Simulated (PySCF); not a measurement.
**NMR shielding calculation, with input and output: C$_{4}$H$_{6}$F$_{2}$**

C$_{4}$H$_{6}$F$_{2}$, computed with GIAO PBE0/pcSseg-1 NMR shielding, non-relativistic, gas phase (PySCF 2.14.0).

The geometry comes from this level: PBE0-D3(BJ)/def2-SVP. Figures and captions count atoms from 1; the log counts them from 0 in places.

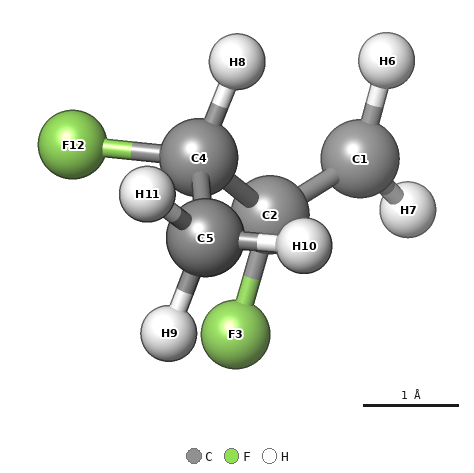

**Figure 1.** The structure (ball-and-stick view, seen at a tilt; atoms are numbered from 1 in the order of the input).

**Input**
```
{"job": {"kind": "nmr", "xc": "PBE0", "basis": "pcSseg-1", "pop": false}, "charge": 0, "multiplicity": 1}
C     -1.628873     0.120201     1.310367
C     -0.711959     0.538544     0.444475
F     -0.293592     1.806595     0.452775
C     -0.026556    -0.289032    -0.598518
C      1.480359    -0.216569    -0.506982
H     -1.972074    -0.913958     1.285842
H     -2.053114     0.804161     2.047296
H     -0.378036    -1.329043    -0.492941
H      1.808573     0.828736    -0.591052
H      1.833296    -0.623075     0.451764
H      1.928858    -0.795020    -1.326516
F     -0.412678     0.161395    -1.847082
```

The first line tells a small driver script what to run in PySCF; the rest is the geometry in Å.

Machine: 1 CPU thread, shared host.

Launched with:
```bash
OMP_NUM_THREADS=1 python <driver script> task.json out
```

**What the program printed**
```
coarse grid: 10240 points
cycle   1  E = -355.1566676654  dE =  6.515e-01  |g| = 6.496e-01  |ddm| = 2.907e+00
cycle   2  E = -355.0899821714  dE =  6.669e-02  |g| = 9.269e-01  |ddm| = 9.682e-01
cycle   3  E = -355.2296388299  dE = -1.397e-01  |g| = 8.463e-02  |ddm| = 5.983e-01
cycle   4  E = -355.2311280678  dE = -1.489e-03  |g| = 3.367e-02  |ddm| = 9.238e-02
cycle   5  E = -355.2313783691  dE = -2.503e-04  |g| = 1.076e-02  |ddm| = 3.027e-02
cycle   6  E = -355.2314000035  dE = -2.163e-05  |g| = 3.947e-03  |ddm| = 1.030e-02
cycle   7  E = -355.2314035502  dE = -3.547e-06  |g| = 5.315e-04  |ddm| = 2.980e-03
final grid: 100272 points
cycle   8  E = -355.2800514583  dE = -3.365e-05  |g| = 7.347e-03  |ddm| = 2.277e-02
cycle   9  E = -355.2800448219  dE =  6.636e-06  |g| = 9.818e-03  |ddm| = 1.205e-02
cycle  10  E = -355.2800638284  dE = -1.901e-05  |g| = 1.190e-03  |ddm| = 6.458e-03
cycle  11  E = -355.2800640610  dE = -2.326e-07  |g| = 1.611e-04  |ddm| = 9.080e-04
cycle  12  E = -355.2800640648  dE = -3.777e-09  |g| = 5.541e-05  |ddm| = 1.222e-04
cycle  13  E = -355.2800640654  dE = -6.786e-10  |g| = 1.539e-05  |ddm| = 5.100e-05
```

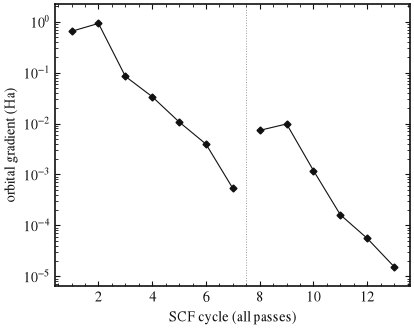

**Figure 2.** Convergence of the self-consistent field: orbital gradient against the SCF cycle. The dotted line marks the change from a coarse to the final integration grid. The first 7 cycles use a coarse grid, the final grid takes over at cycle 8, and the field converges after 13 cycles in all.

```
converged SCF energy = -355.2800640654

GIAO shielding tensors (ppm)
atom      isotropic    diamagn.    paramagn.     s11        s22        s33       span
  0 C       84.889     257.704    -172.815    -13.281    112.032    155.917    169.198
  1 C       11.036     251.895    -240.860   -101.757     56.673     78.191    179.948
  2 F      288.120     475.630    -187.509    183.289    277.156    403.916    220.627
  3 C       96.172     242.672    -146.500     70.194     83.166    135.156     64.963
  4 C      164.997     248.778     -83.781    144.966    166.061    183.964     38.998
  5 H       26.570      31.020      -4.450     24.160     25.326     30.224      6.064
  6 H       26.341      28.683      -2.343     23.586     24.712     30.724      7.138
  7 H       26.633      30.913      -4.280     24.800     25.415     29.684      4.884
  8 H       29.329      29.312       0.017     25.434     28.867     33.685      8.251
  9 H       30.363      29.469       0.894     26.652     28.054     36.384      9.732
 10 H       29.729      28.496       1.233     26.113     27.344     35.731      9.619
 11 F      372.627     472.945    -100.318    336.075    378.321    403.485     67.410
```

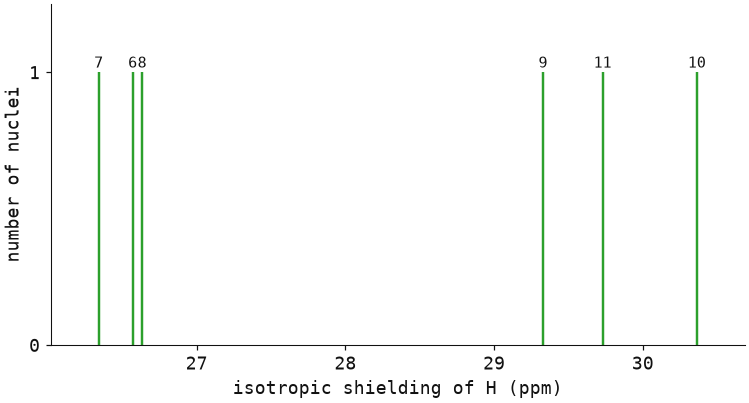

**Figure 3.** Isotropic shieldings of the hydrogen nuclei in this fixed geometry, labelled by atom number; shielding grows to the right, so chemical shift grows to the left. The least shielded is H7 (26.3 ppm), the most shielded H10 (30.4 ppm).

**Results in brief**

- outcome: converged
- total energy: −355.280064 hartree
- HOMO: −7.83 eV
- LUMO: −0.08 eV
- dipole moment: 2.40 D
- isotropic shielding, C: 11.0 to 165.0 ppm
- isotropic shielding, F: 288.1 to 372.6 ppm
- isotropic shielding, H: 26.3 to 30.4 ppm
- wall time: 9.6 s
- peak memory: 0.66 GiB

Hardware: one thread of Arm Neoverse V2. The machine was shared with other jobs.
